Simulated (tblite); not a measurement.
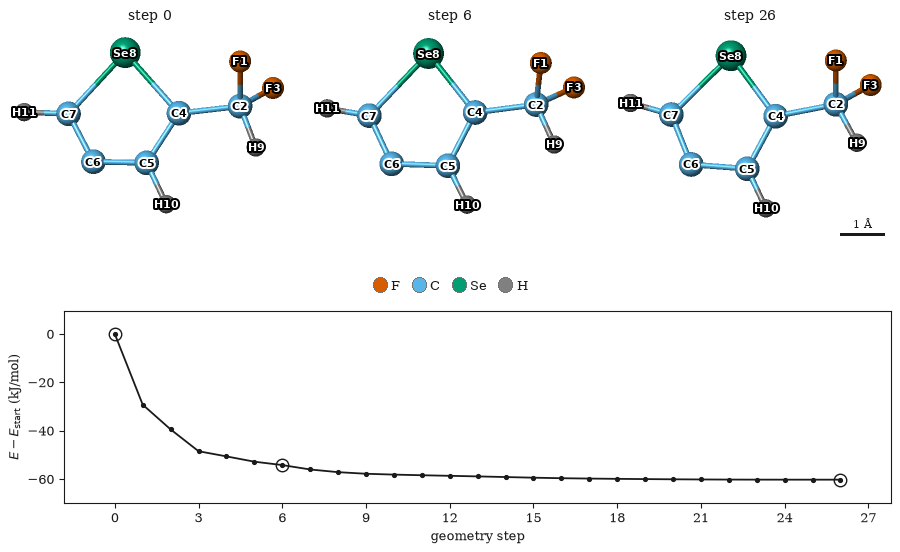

Frames of a relaxation of C$_{5}$H$_{3}$F$_{2}$Se (multiplicity 2), marked on the history of the run. The picture is a ball-and-stick view, seen at a tilt.

These are results of tblite 0.8.0, GFN2-xTB geometry optimisation, gas phase, not measurements. 

Question: Describe the path.

Answer: The atom that moves furthest after the best rigid fit is H11 (0.26 Å). By element the largest moves are H 0.26 Å, Se 0.16 Å, C 0.14 Å, F 0.13 Å. Some distances before and after: C4–Se8 2.030 → 1.878 Å, C5–C6 1.326 → 1.399 Å, C5–H10 1.124 → 1.075 Å, C7–H11 1.103 → 1.071 Å. Among the angles between lasting bonds that change: Se8–C7–H11 129.7° → 119.7°, C5–C4–Se8 103.7° → 113.5°, C2–C4–Se8 129.4° → 120.0°. The energy falls by 60.2 kJ/mol in 26 geometry steps. Cost: 0.15 s on 1 thread of Arm Neoverse V1, on a shared host. From step 0 to 6: C2 moves most (0.12 Å), energy −54.2 kJ/mol. From step 6 to 26: H11 moves most (0.15 Å), energy −6.04 kJ/mol.

| step | E − E(0), kJ/mol |
| --- | --- |
| 0 | 0.00 |
| 1 | -29.21 |
| 2 | -39.43 |
| 3 | -48.45 |
| 4 | -50.59 |
| 5 | -52.78 |
| 6 | -54.17 |
| 7 | -56.00 |
| 8 | -57.10 |
| 9 | -57.77 |
| 10 | -58.12 |
| 11 | -58.38 |
| 12 | -58.62 |
| 13 | -58.86 |
| 14 | -59.12 |
| 15 | -59.39 |
| 16 | -59.61 |
| 17 | -59.76 |
| 18 | -59.87 |
| 19 | -59.97 |
| 20 | -60.06 |
| 21 | -60.13 |
| 22 | -60.17 |
| 23 | -60.20 |
| 24 | -60.21 |
| 25 | -60.21 |
| 26 | -60.21 |
